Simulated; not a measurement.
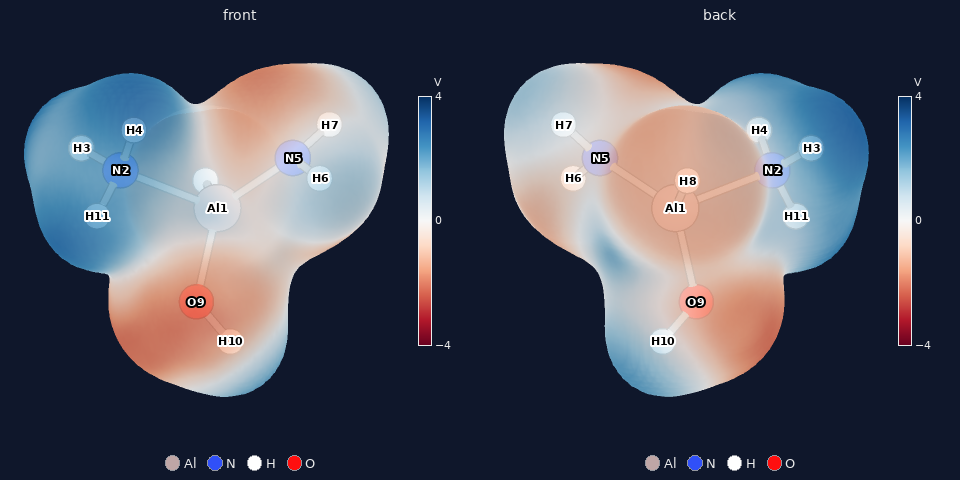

The picture shows: AlH7N2O. The electrostatic potential painted on the density surface at 0.004 e/bohr³, seen from the front and from behind; the colour scale runs from red (negative) to blue (positive).

The calculation used an electronic-structure code, RKS B3LYP-D4/6-31G*.

```yaml
atoms:
  - { symbol: Al, position_ang: [0.0528, -0.5747, 0.0582] }
  - { symbol: N, position_ang: [0.1955, -0.2088, 2.0753] }
  - { symbol: H, position_ang: [-0.5953, 0.3145, 2.4489] }
  - { symbol: H, position_ang: [1.0521, 0.3076, 2.2732] }
  - { symbol: N, position_ang: [1.6057, 0.0912, -0.6052] }
  - { symbol: H, position_ang: [2.4561, -0.4520, -0.7059] }
  - { symbol: H, position_ang: [1.5875, 0.8074, -1.3231] }
  - { symbol: H, position_ang: [-1.2434, 0.2701, -0.3622] }
  - { symbol: O, position_ang: [-0.0723, -2.2966, 0.3637] }
  - { symbol: H, position_ang: [-0.1959, -2.8841, -0.3917] }
  - { symbol: H, position_ang: [0.2357, -1.1180, 2.5380] }
```

**Where is the surface potential most negative and most positive?**

The most negative region (about −2.1 V) lies over O9, the most positive (about +3.1 V) over H3. O9 is a likely acceptor of a hydrogen bond.

Time and hardware: the B3LYP-D4/6-31G* relaxation behind this (11 atoms in its input) took 36 s of wall time on one thread of AMD EPYC 9R45 (Zen 5), with a peak memory of 0.17 GiB. The command was `dft run input.yaml --threads 1 --pin off --max-ram 2048MiB --backend cpu --events-out ev --progress --plain --runs-dir out`. The host was shared, and the program was a development build.
